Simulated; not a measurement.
Consider 1 ML Fe on Re(0001), fcc site, 2 substrate layers.

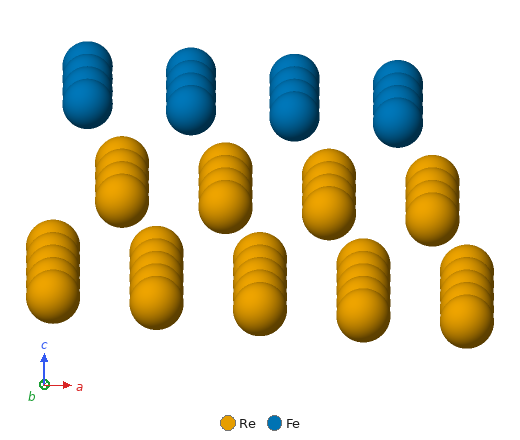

The structure (rhenium orange, iron blue). 4×2×1 cells are drawn. Some periodic images of atoms are drawn too.

The cell holds 6 atoms: 4 Re and 2 Fe. Cell: a = 2.761 Å, b = 5.522 Å, c = 18.334 Å, α = 90.0°, β = 90.0°, γ = 120.0°. pseudomorphic film on a typed substrate lattice, hard-sphere layer spacings, unrelaxed, 14 A of vacuum. Vacuum lies along c.

```xyz
6
Lattice="2.7608 0.0000 0.0000 -2.7608 4.7818 0.0000 0.0000 0.0000 18.3341" Properties=species:S:1:pos:R:3
Re    0.0000    0.0000    7.0000
Re   -1.3804    2.3909    7.0000
Re    1.3804    0.7970    9.2291
Re    0.0000    3.1879    9.2291
Fe    0.0000    1.5939   11.3341
Fe   -1.3804    3.9849   11.3341
```

Method: PBE; plane-wave spin-polarised DFT, collinear, PAW, self-consistent single point; PAW set soft_1. Settings: cutoff 420 eV, 14×7×1 k-mesh, Fermi-Dirac occupations, smearing width 0.1 eV, search for lower states off, initial order antiferro q=(0,1/2,0) +-, supercell matrix ([1, 0, 0], [0, 2, 0], [0, 0, 1]), start orbitals atoms, PAW set soft 1, starting moments 0 0 0 0 2.8 -2.8 μB. Functional: PBE. The program's own search for lower states was off in the run that this rests on.

What does the calculation give for the site moment?

Opposed moments of equal size cancel, so the cell has no net moment. Symmetry leaves 3 kinds of site among the 6 atoms, and equivalent atoms carry values of equal size. Of the site moment by atom, the largest in size is 2.66 μB, on Fe5.

Site moment by atom:

| atom | site moment (μB) |
| --- | --- |
| Re1 | 0.04 |
| Re2 | -0.04 |
| Re3 | -0.04 |
| Re4 | 0.04 |
| Fe5 | 2.66 |
| Fe6 | -2.66 |

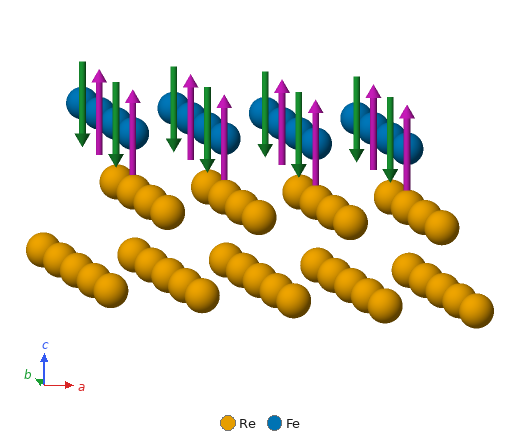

Site moment as arrows, the longest 2.66 μB. Up and down stand for the sign. Arrows give size and sign along the axis of quantisation, drawn up and down the page. The two directions have two colours. 4×2×1 cells are drawn.

[Logs and program files are shortened in this print: banners, set-up blocks, solver, clock and traceback lines can be left out without a mark of their own.]

The run (SCF, PBE, spin-polarised, FeRe2, 6 atoms, k-mesh 14×7×1, cutoff 420 eV) took 22 s on 4 threads of Arm Neoverse N1, shared host.

[Logs are printed without paths, hosts, clocks, repeated set-up lines and the standing remarks that a program may print on its own settings, such as how far it seeks lower states.]

[Hosts, paths, dates, database ids (printed as entryN), source tags and the programs' standing remarks are cut or masked in the printed files.]

[Where a cell is said to come from a database of computed structures, the database is the Materials Project.]
